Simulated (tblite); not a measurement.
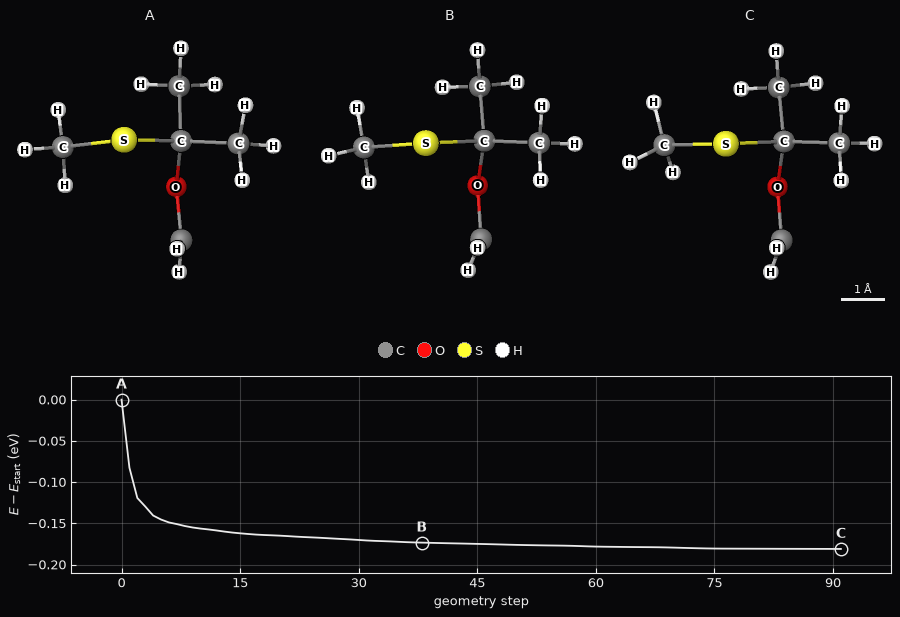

Frames of a relaxation of C5H11OS (multiplicity 2), marked on the history of the run. The picture is a ball-and-stick view, seen face on.

Computed with GFN2-xTB geometry optimisation, gas phase (tblite). 

Describe the path.

Answer. An H atom moves most after the best rigid fit: 0.44 Å. By element the largest moves are H 0.44 Å, S 0.11 Å, C 0.09 Å, O 0.04 Å. Among the contacts that change: C–O 1.459 → 1.394 Å, C–S 1.832 → 1.881 Å, C–H 1.111 → 1.086 Å, C–C 1.542 → 1.525 Å. Among the angles between lasting bonds that change: O–C–S 114.3° → 109.4°, C–C–C 107.8° → 111.4°, C–C–S 109.2° → 105.8°. After 91 geometry steps the energy has fallen by 0.181 eV. The run took 0.5 s on 1 thread of Arm Neoverse V2, with other jobs on the host. From step 0 to 38: an H atom moves most (0.27 Å), energy −0.173 eV. From step 38 to 91: an H atom moves most (0.30 Å), energy −0.008 eV.
